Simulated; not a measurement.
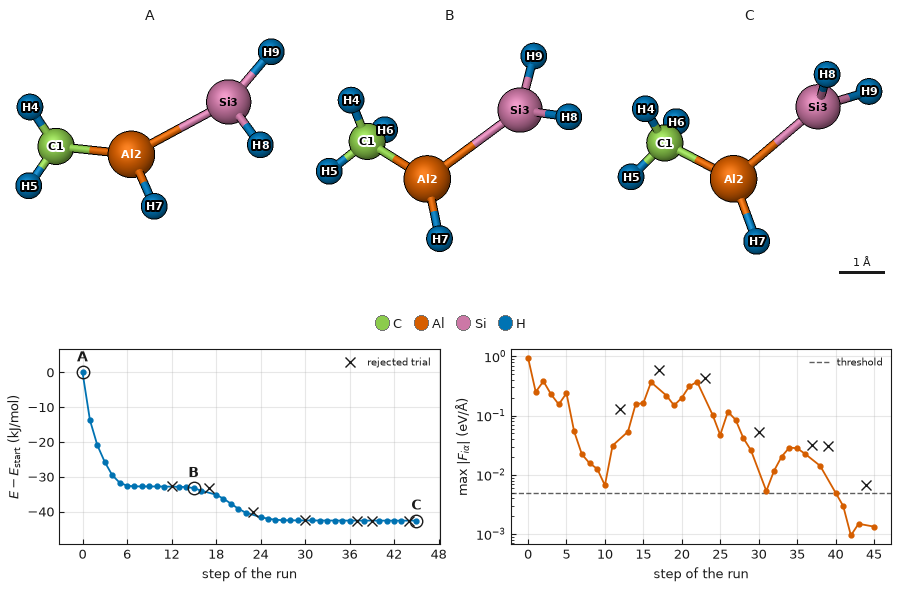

Frames of a relaxation of CH6AlSi (charge +1), marked on the history of the run. The picture is a ball-and-stick view, seen at a tilt.

Level of theory: RKS PBE0-D4/def2-TZVP. Set-up: force threshold 0.005 eV/Å; at most 200 steps.

### What happens along the run?

The largest move after the best rigid fit is that of H8, 1.80 Å. Largest moves by element: H 1.80 Å, Al 0.55 Å, Si 0.27 Å, C 0.26 Å. Near-neighbour distances that change, for instance: C1–Al2 1.958 → 1.924 Å, Al2–Si3 2.530 → 2.554 Å, Al2–H7 1.557 → 1.572 Å, Si3–H8 1.493 → 1.487 Å. Among the angles between lasting bonds that change: C1–Al2–Si3 142.9° → 114.9°, Al2–Si3–H9 153.7° → 126.3°, Al2–Si3–H8 102.9° → 126.3°. Among other motions, groups turn about Al2–Si3 by about 90°. Over 38 accepted moves (45 points after the start) the energy falls by 42.6 kJ/mol. Largest force component: 0.95 eV/Å at the start, 0.0013 eV/Å at the end. The line search rejected the trial steps at points 12, 17, 23, 30, 37, 39, 44 of the run, counted from 0. From step 0 to 15: H9 moves most (1.09 Å), energy −33.2 kJ/mol. From step 15 to 45: H9 moves most (1.29 Å), energy −9.35 kJ/mol.

```csv
step,"E − E(0), kJ/mol","largest force component, eV/Å",note
0,0.00,0.9547,
1,-13.71,0.2514,
2,-20.92,0.3813,
3,-25.73,0.2289,
4,-29.49,0.1549,
5,-31.65,0.2397,
6,-32.53,0.0541,
7,-32.72,0.0223,
8,-32.73,0.0158,
9,-32.74,0.0127,
10,-32.75,0.0067,
12,-32.76,0.1306,rejected
14,-32.92,0.1570,
16,-33.95,0.3674,
17,-33.20,0.5836,rejected
19,-36.26,0.1489,
21,-39.14,0.3162,
23,-40.20,0.4296,rejected
25,-42.01,0.0472,
27,-42.45,0.0854,
28,-42.48,0.0421,
30,-42.47,0.0523,rejected
32,-42.53,0.0117,
34,-42.54,0.0289,
36,-42.55,0.0229,
38,-42.56,0.0142,
39,-42.55,0.0312,rejected
41,-42.56,0.0030,
43,-42.56,0.0015,
45,-42.56,0.0013,
```

Run time: the PBE0-D4/def2-TZVP relaxation behind this (9 atoms in its input) needed 1.9 min of wall time on 2 threads of Arm Neoverse V2. Launch command: `dft run in.yaml --threads 2 --pin off --events-out ev --progress --plain --max-ram 4352MiB`. The host was shared with other jobs. The program was a development build.
